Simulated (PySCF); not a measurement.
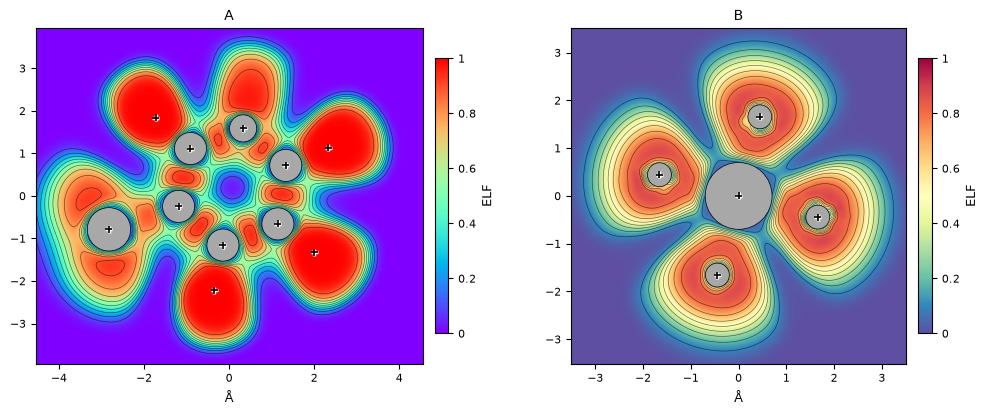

The electron localisation function of 2 systems, each on a plane through atoms (crosses mark nuclei in the plane; grey discs cover the cores).

These are results of PBE0/pcSseg-2, SCF density, gas phase, non-relativistic (PySCF 2.14.0), not measurements.

System 1: C5H4ClN (SMILES Clc1cccnc1), the molecular plane. Geometry: PBE0-D3(BJ)/def2-TZVP.

```
atom    x (Å)    y (Å)    z (Å)
  Cl   2.7617   0.9791   0.0951
   C   1.1645   0.3332   0.0754
   C   0.1191   1.0523  -0.4763
   C  -1.1398   0.4767  -0.4602
   C  -1.2919  -0.7816   0.1021
   N  -0.2863  -1.4697   0.6312
   C   0.9199  -0.9221   0.6179
   H   0.2922   2.0322  -0.9034
   H  -1.9915   0.9980  -0.8795
   H  -2.2670  -1.2585   0.1292
   H   1.7344  -1.4933   1.0526
```

System 2: F6Si (SMILES F[Si-2](F)(F)(F)(F)F) (charge −2), the plane of atoms F3, Si2 and F5. Geometry: PBE0-D3(BJ)/def2-TZVP.

```
atom    x (Å)    y (Å)    z (Å)
   F   0.4717  -0.6693  -1.5552
  Si   0.1810  -0.0583   0.0190
   F   1.6679   0.7958  -0.0362
   F  -0.6240   1.2977  -0.6563
   F   0.9848  -1.4138   0.6942
   F  -0.1106   0.5538   1.5931
   F  -1.3064  -0.9126   0.0746
```

Q: Which map belongs to which system?

A: Panel A is system 1, C5H4ClN: the plane holds Cl, C, N and H. C–N (1.32 Å): the ELF peaks at about 0.90 between the atoms: localised, covalent bonding. Panel B is system 2, F6Si: the plane holds Si and F. Si–F (1.72 Å): the ELF peaks at about 0.85 in the valence shell of F, 0.6 Å from its nucleus, and is about 0.60 at the midpoint.

Of two timed runs behind this (PBE0/pcSseg-2 NMR shielding; inputs of 7 to 11 atoms), the shorter took 24 s of wall time and the longer 46 s, on one thread of Arm Neoverse V2. The hosts were shared with other jobs.
